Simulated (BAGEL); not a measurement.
# CF+ (SMILES [C+]F): CASPT2(10,8)/aug-cc-pVTZ (density fitting with cc-pvqz-jkfit)

Aim: the vertical singlet–triplet gap of CF+ at CASPT2(10,8)/aug-cc-pVTZ (density fitting with cc-pvqz-jkfit), from 2 runs. 

The calculation is run with BAGEL 1.2.2.

2 further runs of the same task are left out: 2 set aside as unsound or not needed.

## (1) The molecule

The species is CF+ (2 atoms), meant as a singlet with charge +1. As SMILES, `[C+]F`. Geometry: relaxed at PBE0-D4/def2-TZVP.

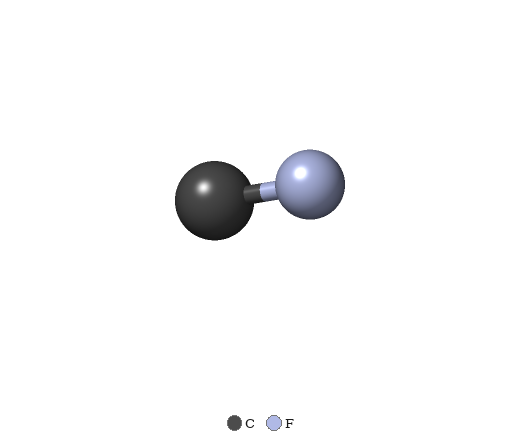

Viewed from a chosen angle; carbon dark grey, fluorine light blue.

## (2) A single-point energy at CASPT2(10,8)/aug-cc-pVTZ (density fitting with cc-pvqz-jkfit)

Contents of input.json:

```json
{ "bagel" : [

{
  "title" : "molecule",
  "basis" : "aug-cc-pvtz.json",
  "df_basis" : "cc-pvqz-jkfit",
  "angstrom" : true,
  "geometry" : [
    { "atom" : "C", "xyz" : [       0.492270,      -0.160830,       0.253170 ] },
    { "atom" : "F", "xyz" : [      -0.492270,       0.160830,      -0.253170 ] }
  ]
},

{
  "title" : "hf",
  "charge" : 1
},

{
  "title" : "casscf",
  "nstate" : 1,
  "nact" : 8,
  "nclosed" : 2,
  "charge" : 1,
  "maxiter" : 200,
  "natocc" : true
},

{
  "title" : "print",
  "file" : "orbitals.molden",
  "orbitals" : true
},

{
  "title" : "smith",
  "method" : "caspt2",
  "ms" : true,
  "xms" : true,
  "sssr" : true,
  "shift" : 0.0,
  "ncore" : 2
}

]}
```

The basis set aug-cc-pVTZ is read from a file made from the Basis Set Exchange's data (not shown).

On the command line:

```sh
BAGEL_NUM_THREADS=1 BAGEL input.json > input.out
```

The program printed:

```text
* using 1 threads per process

  ===============================================================
  ===============================================================

  *** Geometry ***

  { "atom" : "C", "xyz" : [      0.930255,     -0.303925,      0.478422 ] },
  { "atom" : "F", "xyz" : [     -0.930255,      0.303925,     -0.478422 ] },

  Number of auxiliary basis functions:      212

  Since a DF basis is specified, we compute 2- and 3-index integrals:
    o Being stored without compression. Storage requirement is 0.014 GB

  Number of basis functions:       92
  Number of electrons      :       15

    * METHOD: MOLECULE                             0.06

  *** RHF ***

  === Nuclear Repulsion ===
    24.7859488034

      * DIIS with orbital gradients will be used.

  === RHF iteration (aug-cc-pvtz.json) ===
      0       -136.78612224          0.02007080           0.01
      1       -136.84403952          0.01683576           0.01
      2       -136.90051457          0.00122525           0.01
      3       -136.90132997          0.00035177           0.02
      4       -136.90138959          0.00008919           0.01
      5       -136.90139435          0.00002188           0.01
      6       -136.90139457          0.00000408           0.01
      7       -136.90139458          0.00000038           0.01
      8       -136.90139458          0.00000004           0.01
      9       -136.90139458          0.00000001           0.01
    * SCF iteration converged.

    * Permanent dipole moment:
           (   -0.441850,     0.144357,    -0.227240) a.u.

    * METHOD: HF                                   0.20

  ---------------------------
      CASSCF calculation
  ---------------------------

    * nstate   :      1
    * nclosed  :      2
    * nact     :      8
    * nvirt    :     82
  === CASSCF iteration (aug-cc-pvtz.json) ===

    * Using the second-order algorithm

      0  0      -136.94239016     5.04e-03      0.04

      1  0      -136.96790443     3.69e-03      0.15

      2  0      -136.99675061     3.57e-03      0.16

[... 47 lines of this table left out ...]

     27  0      -137.02594821     6.85e-09      0.23

    * Second-order optimization converged. *

     guess   0:   closed 11111...             open ........

  === FCI iteration ===

      0  0      -136.89625611     1.18e-02      0.00
      1  0      -137.01391620     4.23e-03      0.00
      2  0      -137.02463707     1.34e-03      0.00
      3  0      -137.02588222     2.80e-04      0.00
      4  0      -137.02594292     8.65e-05      0.00
      5  0      -137.02594803     1.47e-05      0.00
[... 6 lines of this table left out ...]
     12  0      -137.02594821     3.63e-10      0.00
     13  0 *    -137.02594821     8.35e-11      0.00

     * ci vector, state   0, <S^2> = -0.0000
       22222...     0.9792669581
       2222.2..    -0.0731957990
       222.2.2.    -0.0731957990
       22.22..2    -0.0561659720
       222baba.    -0.0534086294
       222abab.    -0.0534086294

    * METHOD: CASSCF                               5.53

    * METHOD: PRINT                                0.04

  === SMITH program ===

    * freezing 2 orbitals

    * Approximate memory requirement for SMITH calulation per MPI process:
      o Storage requirement for T-amplitude, lambda, and residual is 0.01 GB
      o Storage requirement for MO integrals is 0.00 GB
    * Calculating and saving rdm4f

    * Zeroth order energy : state  0      -14.2716703482

    * CASPT2 iteration is performed using redundant basis

      ---- iteration ----

        0    -0.22112175     0.01188282      0.19
        1    -0.22439394     0.00184194      0.22
        2    -0.22455304     0.00032530      0.19
        3    -0.22455632     0.00004717      0.22
        4    -0.22455645     0.00000920      0.25
        5    -0.22455646     0.00000127      0.20
        6    -0.22455646     0.00000026      0.20

      -------------------

    * CASPT2 energy : state  0     -137.2505046668
        reference weight              0.9610580427

    * METHOD: SMITH                                2.88

  ===============================================================
```

It took 9.3 s on 1 thread of AMD EPYC 7R43 (Zen 3), shared host; peak memory 0.21 GiB.

## (3) The triplet

Contents of input.json:

```json
{ "bagel" : [

{
  "title" : "molecule",
  "basis" : "aug-cc-pvtz.json",
  "df_basis" : "cc-pvqz-jkfit",
  "angstrom" : true,
  "geometry" : [
    { "atom" : "C", "xyz" : [    0.492270,   -0.160830,    0.253170 ] },
    { "atom" : "F", "xyz" : [   -0.492270,    0.160830,   -0.253170 ] }
  ]
},
{ "title" : "hf", "charge" : 1 },
{ "title" : "casscf", "nstate" : 1, "nact" : 8, "nclosed" : 2, "charge" : 1, "nspin" : 2, "maxiter" : 200, "natocc" : true },
{ "title" : "print", "file" : "orbitals.molden", "orbitals" : true },
{ "title" : "smith", "method" : "caspt2", "ms" : true, "xms" : true, "sssr" : true, "shift" : 0.0, "ncore" : 2 }

]}
```

The basis set aug-cc-pVTZ is read from a file made from the Basis Set Exchange's data (not shown).

On the command line:

```sh
BAGEL_NUM_THREADS=1 BAGEL input.json > input.out
```

The program printed:

```text
* using 1 threads per process

  ===============================================================
  ===============================================================

  *** Geometry ***

  { "atom" : "C", "xyz" : [      0.930255,     -0.303925,      0.478422 ] },
  { "atom" : "F", "xyz" : [     -0.930255,      0.303925,     -0.478422 ] },

  Number of auxiliary basis functions:      212

  Since a DF basis is specified, we compute 2- and 3-index integrals:
    o Being stored without compression. Storage requirement is 0.014 GB

  Number of basis functions:       92
  Number of electrons      :       15

    * METHOD: MOLECULE                             0.06

  *** RHF ***

  === Nuclear Repulsion ===
    24.7859488034

      * DIIS with orbital gradients will be used.

  === RHF iteration (aug-cc-pvtz.json) ===
      0       -136.78612224          0.02007080           0.01
      1       -136.84403952          0.01683576           0.01
      2       -136.90051457          0.00122525           0.01
      3       -136.90132997          0.00035177           0.02
      4       -136.90138959          0.00008919           0.02
      5       -136.90139435          0.00002188           0.01
      6       -136.90139457          0.00000408           0.01
      7       -136.90139458          0.00000038           0.01
      8       -136.90139458          0.00000004           0.02
      9       -136.90139458          0.00000001           0.01
    * SCF iteration converged.

    * Permanent dipole moment:
           (   -0.441850,     0.144357,    -0.227240) a.u.

    * METHOD: HF                                   0.22

  ---------------------------
      CASSCF calculation
  ---------------------------

    * nstate   :      1
    * nclosed  :      2
    * nact     :      8
    * nvirt    :     82
  === CASSCF iteration (aug-cc-pvtz.json) ===

    * Using the second-order algorithm

      0  0      -136.74057883     1.54e-02      0.03

      1  0      -136.79471766     1.48e-03      0.18

      2  0      -136.81055143     1.59e-03      0.15

      3  0      -136.83126165     2.09e-03      0.15

      4  0      -136.84170856     1.50e-03      0.17

      5  0      -136.84338491     6.94e-04      0.13

      6  0      -136.84361215     2.89e-04      0.18

      7  0      -136.84364702     1.17e-04      0.18

      8  0      -136.84365272     4.70e-05      0.22

      9  0      -136.84365367     1.90e-05      0.24

     10  0      -136.84365383     7.76e-06      0.21

     11  0      -136.84365386     3.18e-06      0.21

     12  0      -136.84365387     1.31e-06      0.20

     13  0      -136.84365387     5.41e-07      0.21

     14  0      -136.84365387     2.25e-07      0.21

     15  0      -136.84365387     9.42e-08      0.19

     16  0      -136.84365387     3.97e-08      0.13

     17  0      -136.84365387     1.69e-08      0.15

     18  0      -136.84365387     7.29e-09      0.15

    * Second-order optimization converged. *

     guess   0:   closed 1111....             open ....11..

  === FCI iteration ===

      0  0      -136.75998878     1.11e-02      0.00
      1  0      -136.83562358     3.73e-03      0.00
      2  0      -136.84283099     1.13e-03      0.00
      3  0      -136.84361617     2.38e-04      0.00
      4  0      -136.84365020     7.23e-05      0.00
      5  0      -136.84365340     2.39e-05      0.00
      6  0      -136.84365378     1.07e-05      0.00
      7  0      -136.84365385     4.70e-06      0.00
      8  0      -136.84365387     1.46e-06      0.00
      9  0      -136.84365387     3.77e-07      0.00
     10  0      -136.84365387     1.49e-07      0.00
     11  0      -136.84365387     4.84e-08      0.00
     12  0      -136.84365387     1.37e-08      0.00
     13  0      -136.84365387     3.68e-09      0.00
     14  0      -136.84365387     9.83e-10      0.00
     15  0      -136.84365387     2.62e-10      0.00
     16  0 *    -136.84365387     6.58e-11      0.00

     * ci vector, state   0, <S^2> = 2.0000
       2222aa..     0.9833951768
       222.aa2.    -0.0912407574
       22.2aa.2    -0.0560275365
       22abaaab     0.0510402886

    * METHOD: CASSCF                               3.34

    * METHOD: PRINT                                0.04

  === SMITH program ===

    * freezing 2 orbitals

    * Approximate memory requirement for SMITH calulation per MPI process:
      o Storage requirement for T-amplitude, lambda, and residual is 0.01 GB
      o Storage requirement for MO integrals is 0.00 GB
    * Calculating and saving rdm4f

    * Zeroth order energy : state  0      -12.9238126788

    * CASPT2 iteration is performed using redundant basis

      ---- iteration ----

        0    -0.23791728     0.00950902      0.19
        1    -0.23967228     0.00101110      0.18
        2    -0.23972879     0.00017767      0.19
        3    -0.23972999     0.00002484      0.20
        4    -0.23973004     0.00000606      0.20
        5    -0.23973004     0.00000101      0.21
        6    -0.23973004     0.00000024      0.20

      -------------------

    * CASPT2 energy : state  0     -137.0833839116
        reference weight              0.9587609956

    * METHOD: SMITH                                2.57

  ===============================================================
```

It took 6.9 s on 1 thread of AMD EPYC 7R43 (Zen 3), shared host; peak memory 0.15 GiB.

## (4) Outcome

At CASPT2(10,8)/aug-cc-pVTZ (density fitting with cc-pvqz-jkfit), 2 core orbitals frozen:

| quantity | value |
| --- | --- |
| singlet: total energy | -137.25050 Eh |
| triplet: total energy | -137.08338 Eh |
| vertical energy of the triplet above the singlet | 4.548 eV |

What this shows: At this shape the triplet lies 4.55 eV (105 kcal/mol) above the singlet.
